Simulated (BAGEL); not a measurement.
**A workflow on GeSiH3ClO (SMILES Cl[SiH]1[O][GeH2]1)**

Aim: a single-point energy (HF/def2-SVP), then a single-point energy (NEVPT2(2,2)/def2-SVP) of GeSiH3ClO. 

The calculation is run with BAGEL 1.2.2.

2 further runs of the same task are left out: 2 set aside as unsound or not needed.

## (1) The system as given

The species is GeSiH3ClO (7 atoms), meant as a singlet with charge 0. As SMILES, `Cl[SiH]1[O][GeH2]1`. One bond was lengthened or shortened from a relaxed shape.

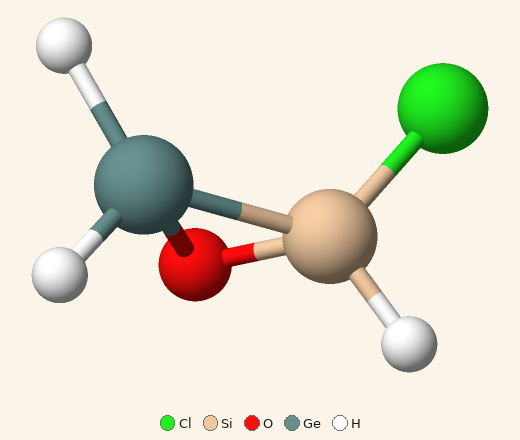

Viewed from a chosen angle; chlorine green, silicon light orange, oxygen red, germanium teal, hydrogen white.

## (2) The energy at HF/def2-SVP (density fitting with svp-jkfit) (run 1)

File input.json:

```json
{ "bagel": [

{
  "title": "molecule",
  "basis": "svp",
  "df_basis": "svp-jkfit",
  "angstrom": "true",
  "geometry": [
    { "atom": "Cl", "xyz": [    0.746807,   -2.572450,    0.578215 ] },
    { "atom": "Si", "xyz": [   -0.469193,   -1.121850,   -0.179285 ] },
    { "atom": "O", "xyz": [    0.199907,   -0.070450,   -1.234885 ] },
    { "atom": "Ge", "xyz": [   -0.155093,    1.069250,    0.249415 ] },
    { "atom": "H", "xyz": [   -1.737893,   -1.775550,   -0.561885 ] },
    { "atom": "H", "xyz": [   -1.100093,    2.190450,   -0.205685 ] },
    { "atom": "H", "xyz": [    1.377500,    1.710600,    0.843500 ] }
  ]
},
{
  "title": "hf"
},
{
  "title": "print",
  "file": "orbitals.molden",
  "orbitals": "true"
}

]}
```

Run with:

```sh
$ BAGEL_NUM_THREADS=1 BAGEL input.json > input.out
```

The program printed:

```text
* using 1 threads per process

  ===============================================================
  ===============================================================

  *** Geometry ***

  { "atom" : "Cl", "xyz" : [      1.411261,     -4.861226,      1.092668 ] },
  { "atom" : "Si", "xyz" : [     -0.886646,     -2.119989,     -0.338800 ] },
  { "atom" : "O", "xyz" : [      0.377769,     -0.133131,     -2.333594 ] },
  { "atom" : "Ge", "xyz" : [     -0.293083,      2.020590,      0.471326 ] },
  { "atom" : "H", "xyz" : [     -3.284142,     -3.355303,     -1.061809 ] },
  { "atom" : "H", "xyz" : [     -2.078874,      4.139351,     -0.388688 ] },
  { "atom" : "H", "xyz" : [      2.603098,      3.232566,      1.593984 ] },

  Number of auxiliary basis functions:      653

  Since a DF basis is specified, we compute 2- and 3-index integrals:
    o Being stored without compression. Storage requirement is 0.049 GB

  Number of basis functions:       97
  Number of electrons      :       74

    * METHOD: MOLECULE                             0.46

  *** RHF ***

  === Nuclear Repulsion ===
   420.6127478952

      * DIIS with orbital gradients will be used.

  === RHF iteration (svp) ===
      0      -2899.64679542          0.01688701           0.23
      1      -2899.70976534          0.01623868           0.17
      2      -2899.87551757          0.00118503           0.16
      3      -2899.87745443          0.00041460           0.16
      4      -2899.87765435          0.00008978           0.16
      5      -2899.87767161          0.00003146           0.16
      6      -2899.87767382          0.00001641           0.16
      7      -2899.87767433          0.00000733           0.22
      8      -2899.87767441          0.00000326           0.17
      9      -2899.87767442          0.00000077           0.16
     10      -2899.87767442          0.00000032           0.16
     11      -2899.87767442          0.00000013           0.16
     12      -2899.87767442          0.00000006           0.16
     13      -2899.87767442          0.00000003           0.16
     14      -2899.87767442          0.00000002           0.16
     15      -2899.87767442          0.00000001           0.18
    * SCF iteration converged.

    * Permanent dipole moment:
           (    0.753873,    -0.379420,    -0.635716) a.u.

    * METHOD: HF                                   3.14

    * METHOD: PRINT                                0.04

  ===============================================================
```

Run time: 4.2 s. Hardware: 1 thread of AMD EPYC 7R43 (Zen 3), shared host; peak memory 0.2 GiB.

## (3) A single-point energy at NEVPT2(2,2)/def2-SVP (density fitting with svp-jkfit) (run 2)

File nevpt2.json:

```json
{ "bagel" : [

{
  "title" : "molecule",
  "basis" : "svp",
  "df_basis" : "svp-jkfit",
  "angstrom" : true,
  "geometry" : [
    { "atom" : "Cl", "xyz" : [    0.746807,   -2.572450,    0.578215 ] },
    { "atom" : "Si", "xyz" : [   -0.469193,   -1.121850,   -0.179285 ] },
    { "atom" : "O", "xyz" : [    0.199907,   -0.070450,   -1.234885 ] },
    { "atom" : "Ge", "xyz" : [   -0.155093,    1.069250,    0.249415 ] },
    { "atom" : "H", "xyz" : [   -1.737893,   -1.775550,   -0.561885 ] },
    { "atom" : "H", "xyz" : [   -1.100093,    2.190450,   -0.205685 ] },
    { "atom" : "H", "xyz" : [    1.377500,    1.710600,    0.843500 ] }
  ]
},
{
  "title" : "hf"
},
{
  "title" : "casscf",
  "nstate" : 1,
  "nact" : 2,
  "nclosed" : 36,
  "active" : [36, 40],
  "maxiter" : 200,
  "natocc" : true
},
{
  "title" : "nevpt2",
  "nstate" : 1,
  "nact" : 2,
  "nclosed" : 36,
  "active" : [36, 40],
  "maxiter" : 200,
  "natocc" : true,
  "ncore" : 20
},
{
  "title" : "print",
  "file" : "orbitals.molden",
  "orbitals" : true
}

]}
```

Run with:

```sh
$ BAGEL_NUM_THREADS=1 BAGEL nevpt2.json > nevpt2.out
```

The program printed:

```text
* using 1 threads per process

  ===============================================================
  ===============================================================

  *** Geometry ***

  { "atom" : "Cl", "xyz" : [      1.411261,     -4.861226,      1.092668 ] },
  { "atom" : "Si", "xyz" : [     -0.886646,     -2.119989,     -0.338800 ] },
  { "atom" : "O", "xyz" : [      0.377769,     -0.133131,     -2.333594 ] },
  { "atom" : "Ge", "xyz" : [     -0.293083,      2.020590,      0.471326 ] },
  { "atom" : "H", "xyz" : [     -3.284142,     -3.355303,     -1.061809 ] },
  { "atom" : "H", "xyz" : [     -2.078874,      4.139351,     -0.388688 ] },
  { "atom" : "H", "xyz" : [      2.603098,      3.232566,      1.593984 ] },

  Number of auxiliary basis functions:      653

  Since a DF basis is specified, we compute 2- and 3-index integrals:
    o Being stored without compression. Storage requirement is 0.049 GB

  Number of basis functions:       97
  Number of electrons      :       74

    * METHOD: MOLECULE                             0.46

  *** RHF ***

  === Nuclear Repulsion ===
   420.6127478952

      * DIIS with orbital gradients will be used.

  === RHF iteration (svp) ===
      0      -2899.64679542          0.01688701           0.21
      1      -2899.70976534          0.01623868           0.17
      2      -2899.87551757          0.00118503           0.17
      3      -2899.87745443          0.00041460           0.17
      4      -2899.87765435          0.00008978           0.17
      5      -2899.87767161          0.00003146           0.17
      6      -2899.87767382          0.00001641           0.17
      7      -2899.87767433          0.00000733           0.23
      8      -2899.87767441          0.00000326           0.17
      9      -2899.87767442          0.00000077           0.16
     10      -2899.87767442          0.00000032           0.16
     11      -2899.87767442          0.00000013           0.16
     12      -2899.87767442          0.00000006           0.16
     13      -2899.87767442          0.00000003           0.17
     14      -2899.87767442          0.00000002           0.18
     15      -2899.87767442          0.00000001           0.21
    * SCF iteration converged.

    * Permanent dipole moment:
           (    0.753873,    -0.379420,    -0.635716) a.u.

    * METHOD: HF                                   3.20

  ---------------------------
      CASSCF calculation
  ---------------------------

    ==== Active orbitals : =====
         Orbital 36
         Orbital 40
    ============================

    * nstate   :      1
    * nclosed  :     36
    * nact     :      2
    * nvirt    :     59
  === CASSCF iteration (svp) ===

    * Using the second-order algorithm

      0  0     -2899.87816980     1.12e-04      0.04

      1  0     -2899.87909007     1.58e-04      0.92

      2  0     -2899.88059362     2.23e-04      0.80

      3  0     -2899.88573687     4.87e-04      0.92

      4  0     -2899.89173986     8.52e-04      0.90

      5  0     -2899.89628376     2.01e-04      0.91

      6  0     -2899.89647034     6.55e-05      0.87

      7  0     -2899.89647635     1.97e-05      0.93

      8  0     -2899.89647665     5.41e-06      0.88

      9  0     -2899.89647667     1.42e-06      0.86

     10  0     -2899.89647667     3.63e-07      0.86

     11  0     -2899.89647667     9.25e-08      0.85

     12  0     -2899.89647667     2.34e-08      0.72

     13  0     -2899.89647667     5.94e-09      0.70

    * Second-order optimization converged. *

     guess   0:   closed 1.                   open ..

  === FCI iteration ===

      0  0     -2899.87729230     6.81e-02      0.00
      1  0     -2899.89645189     1.94e-03      0.00
      2  0 *   -2899.89647667     2.67e-16      0.00

     * ci vector, state   0, <S^2> = 0.0000
       2.     0.9902109801
       .2    -0.1395787049

    * METHOD: CASSCF                              11.54

    * freezing 20 orbitals

  === DF-NEVPT2 calculation ===

    * 3-index integral transformation done
    * assembly done

      NEVPT2 correlation energy:   -0.6219221450      0.23

          (+0)     -0.5840186759
          (+0)'    -0.0047424007
          (+1)     -0.0088854287
          (+1)'    -0.0000000000
          (+2)     -0.0002890988
          (-1)     -0.0165485457
          (-1)'     0.0000000000
          (-2)     -0.0074379952

      NEVPT2 total energy:       -2900.5183988169

    * METHOD: NEVPT2                               0.49

    * METHOD: PRINT                                0.04

  ===============================================================
```

It took 16 s on 1 thread of AMD EPYC 7R43 (Zen 3), shared host; peak memory 0.22 GiB.

## (4) What came out

```
                                 quantity           value
         run 1, HF/def2-SVP: total energy  -2899.87767 Eh
        run 1, HF/def2-SVP: dipole moment          2.69 D
          run 1, HF/def2-SVP: HOMO energy        -9.78 eV
          run 1, HF/def2-SVP: LUMO energy         1.80 eV
        run 1, HF/def2-SVP: HOMO–LUMO gap        11.58 eV
run 2, NEVPT2(2,2)/def2-SVP: total energy  -2900.51840 Eh
```
